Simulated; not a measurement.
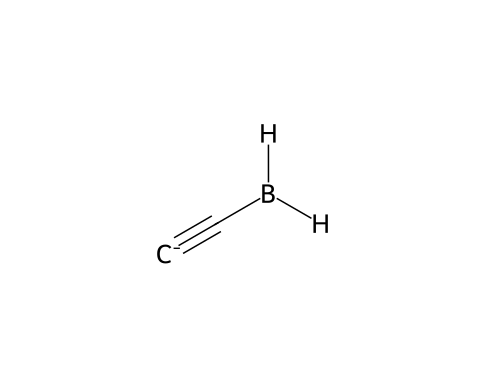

Simulated data, not a measurement (program: the program).

2D structure. The species has charge −1 and is a spin singlet.

### Give its SMILES.

BC#[C-]

### What is the molecular formula?

C2H2B, charge -1.

### An optimisation with PBE0-D4/def2-TZVPD gave a structure of which point group?

C2v.

The PBE0-D4/def2-TZVPD relaxation behind this (5 atoms in its input) took 9 s of wall time on 2 threads of Arm Neoverse V1. The host was shared with other jobs. The program was a development build.
